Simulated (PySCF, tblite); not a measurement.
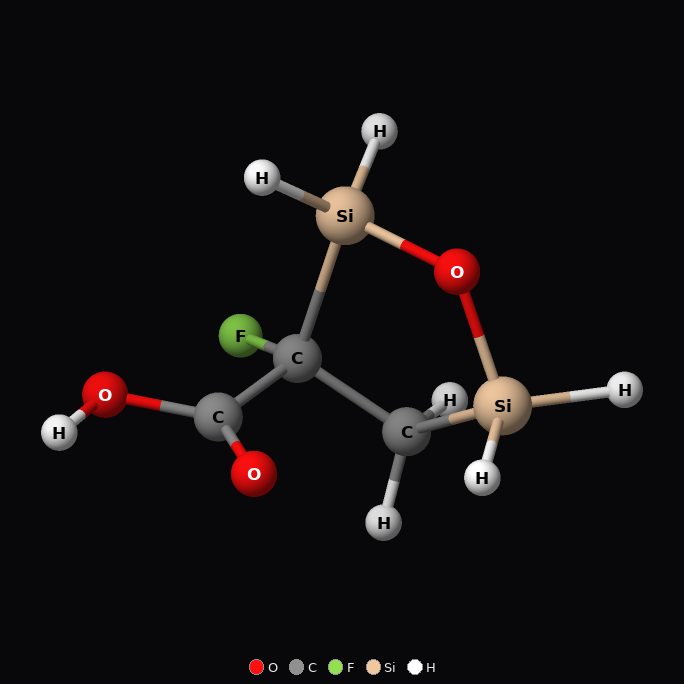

A ball-and-stick model of a molecule. Every bond is drawn as one stick, whatever its order.

Computed geometry: GFN2-xTB optimisation. A GFN2-xTB frequency run at this geometry shows a minimum.

Describe the molecule.

Formula C₃H₇FO₃Si₂. Its SMILES string is `O=C(O)[C@]1(F)C[SiH2]O[SiH2]1`. Independent rings (smallest set): 1 of 5 members. Among its groups: carboxylic acid, C–F bond, Si–H bond, Si–O bond. The point group is C1. Coordination: 1 C trigonal planar; 2 O bent; 2 C tetrahedral; 2 Si tetrahedral.

The parts below concern this one geometry. Atoms keep their numbers from picture to picture.

**Shape**

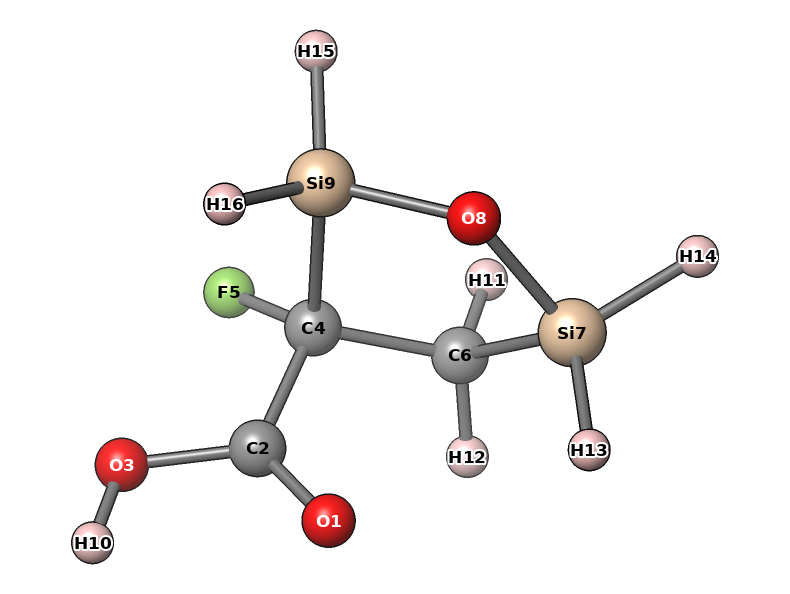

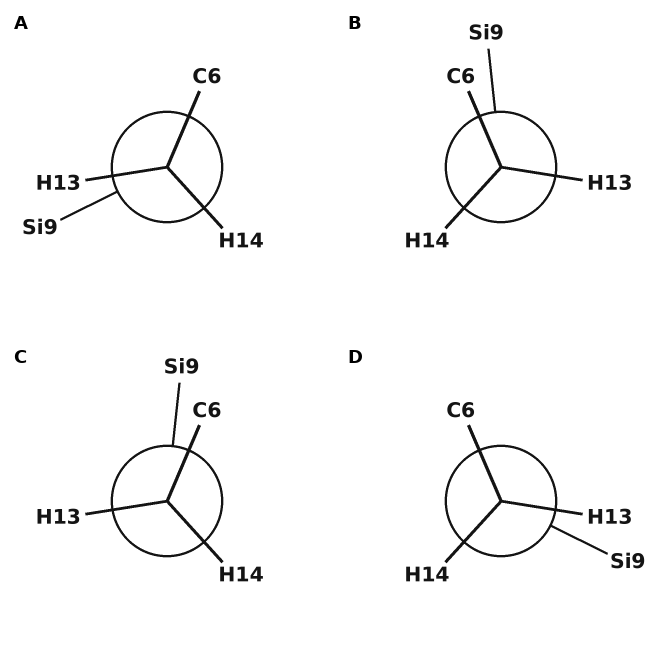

Depth is shown by fading: the farther an atom, the more it takes the colour of the background. Bonds that would overlap in a projection are set slightly apart. A GFN2-xTB frequency run at this geometry shows a minimum.

**Which Newman projection shows the view along Si7–O8, with Si7 in front?**

B. The torsion angle C6–Si7–O8–Si9 is 10°, synperiplanar (eclipsed).

**Ring current**

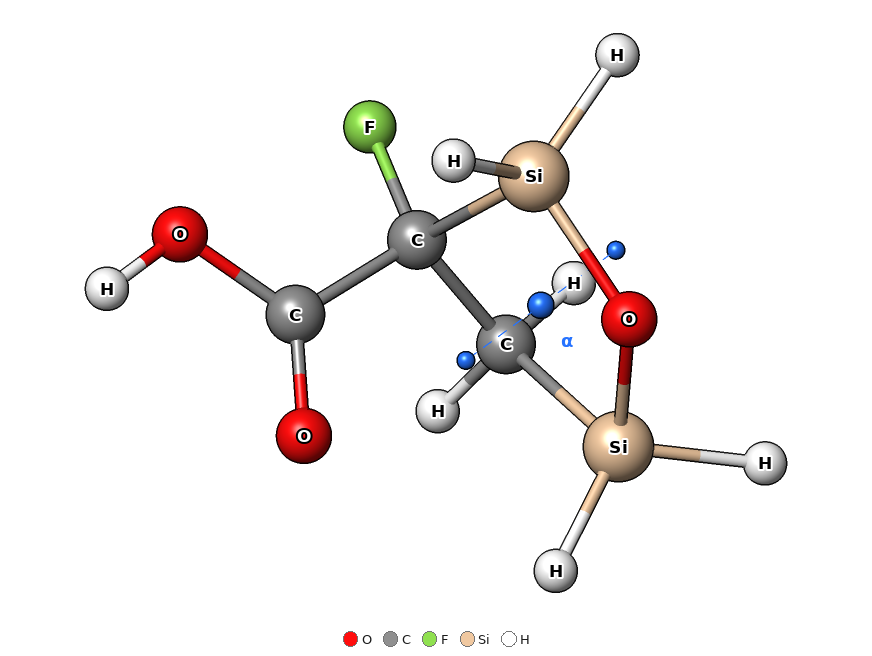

The small points mark where nucleus-independent chemical shifts (NICS) were computed: at the centre of each lettered ring and 1 Å above and below it. A GFN2-xTB frequency run at this geometry shows a minimum. Properties computed with GIAO PBE0/pcSseg-1 NMR shielding, non-relativistic, gas phase (PySCF 2.14.0).

Give NICS(0), NICS(1) and the out-of-plane component NICS(1)zz for each ring (means of the two sides).

```csv
ring,members,NICS(0),NICS(1),NICS(1)zz
α,C2OSi2,−5.0,−2.6,−3.2
```

Values in ppm.

**What do the values say about the ring currents?**

Ring α: weak, as in a non-aromatic ring. NICS is one index among several.

**Dipole moment**

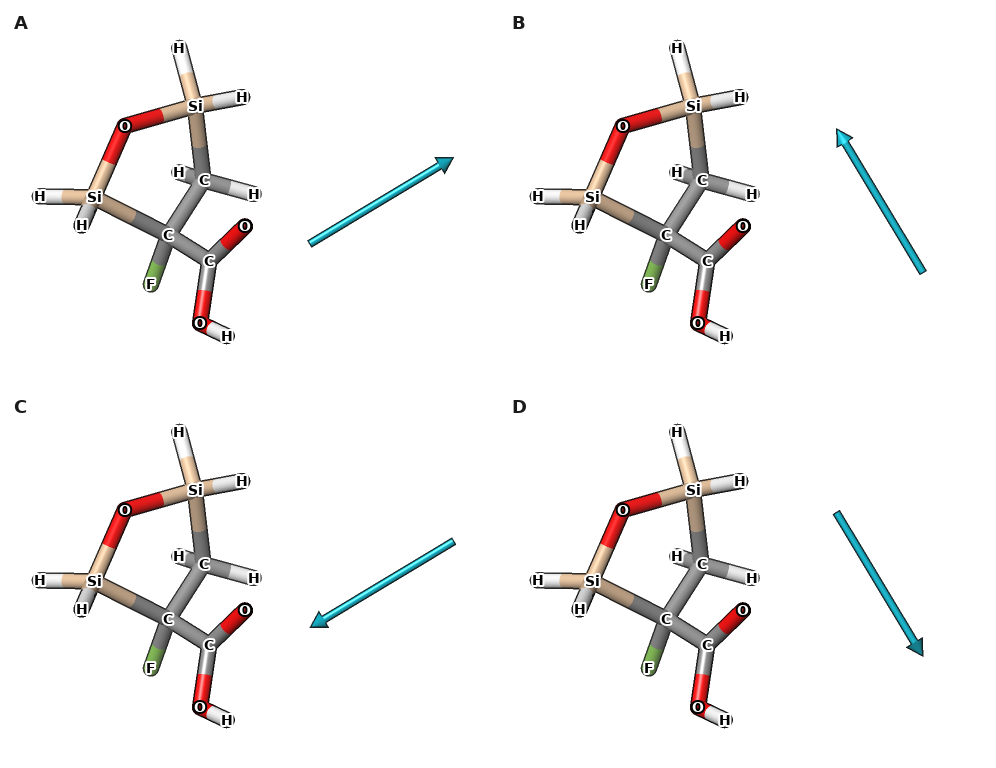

The same molecule four times, each with an arrow. A GFN2-xTB frequency run at this geometry shows a minimum. Properties computed with PBE0/pcSseg-1, gas phase (PySCF 2.14.0).

**Which arrow points along the dipole moment, from the negative to the positive end?**

D. The dipole moment is 0.47 D.

**Charges**

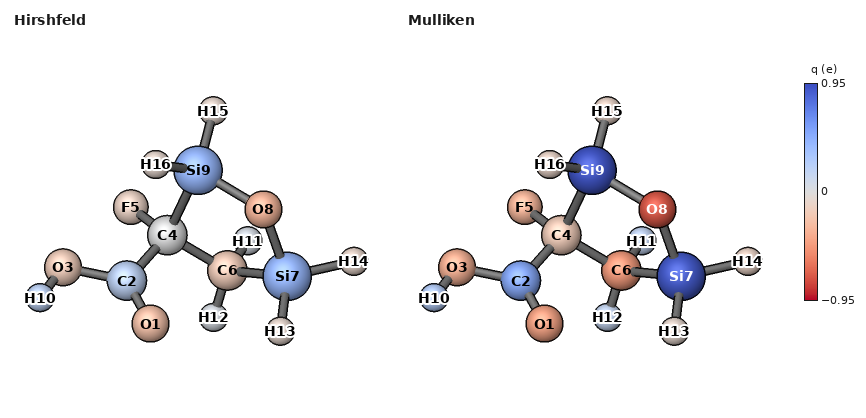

Atomic charges of one calculation by 2 schemes, on one colour scale. A GFN2-xTB frequency run at this geometry shows a minimum. Level of theory: PBE0/pcSseg-1 (PySCF 2.14.0).

**Which scheme gives the most polar picture (largest mean size of the charges)?**

The Mulliken charges are the largest in size here.

**On which atom do the schemes disagree most?**

On Si9 (from 0.41 to 0.91 e).

List the charges (e), one line for each set of equivalent atoms.

| atom | Hirshfeld | Mulliken |
| --- | --- | --- |
| O1 | −0.25 | −0.42 |
| C2 | 0.20 | 0.49 |
| O3 | −0.17 | −0.34 |
| C4 | 0.01 | −0.17 |
| F5 | −0.12 | −0.32 |
| C6 | −0.17 | −0.47 |
| Si7 | 0.41 | 0.88 |
| O8 | −0.32 | −0.74 |
| Si9 | 0.41 | 0.91 |
| H10 | 0.19 | 0.25 |
| H11 | 0.05 | 0.17 |
| H12 | 0.04 | 0.15 |
| H13 | −0.07 | −0.07 |
| H14 | −0.08 | −0.11 |
| H15 | −0.07 | −0.10 |
| H16 | −0.07 | −0.10 |

Mulliken values depend strongly on the basis set and can even reverse the polarity of a bond. The geometry is semi-empirical. Around Si such bond lengths and angles can be off by a tenth of an ångström or more and by several degrees, and values that hang on the shape move with them.

Wall times with 16 atoms in the input: PBE0/pcSseg-1 NMR shielding in PySCF, 51 s, on one thread of Arm Neoverse V1. The hosts were shared with other jobs.
